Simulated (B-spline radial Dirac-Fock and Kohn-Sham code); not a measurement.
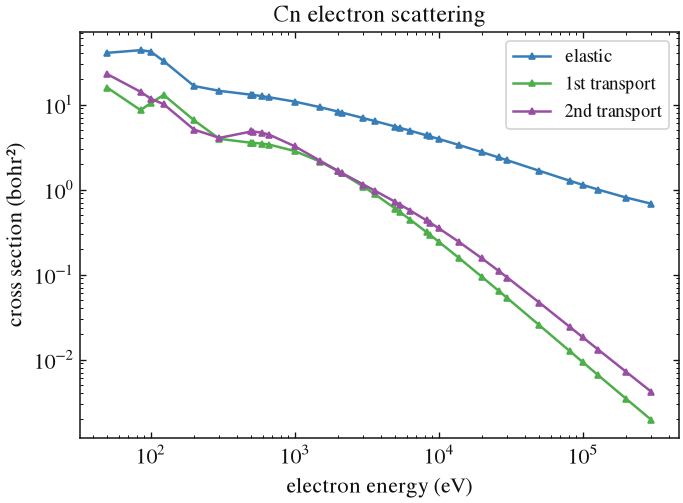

Figure. Integrated elastic and transport cross sections for electrons against energy. It refers to atomic Cn. Level of theory: Dirac partial waves in the static Dirac–Fock field with Furness–McCarthy exchange, no polarisation or absorption; calculated with a B-spline radial code.

The elastic and first transport cross sections are 40.6 and 15.8 bohr² at 50.0 eV, 6.38 and 0.876 bohr² at 3.62 keV and 0.681 and 0.00195 bohr² at 300 keV. Their ratio goes from 2.6 through a lowest value of 2.5 at 123 eV and then grows to 350 as the scattering turns forward. The model is rough under about 200 eV.
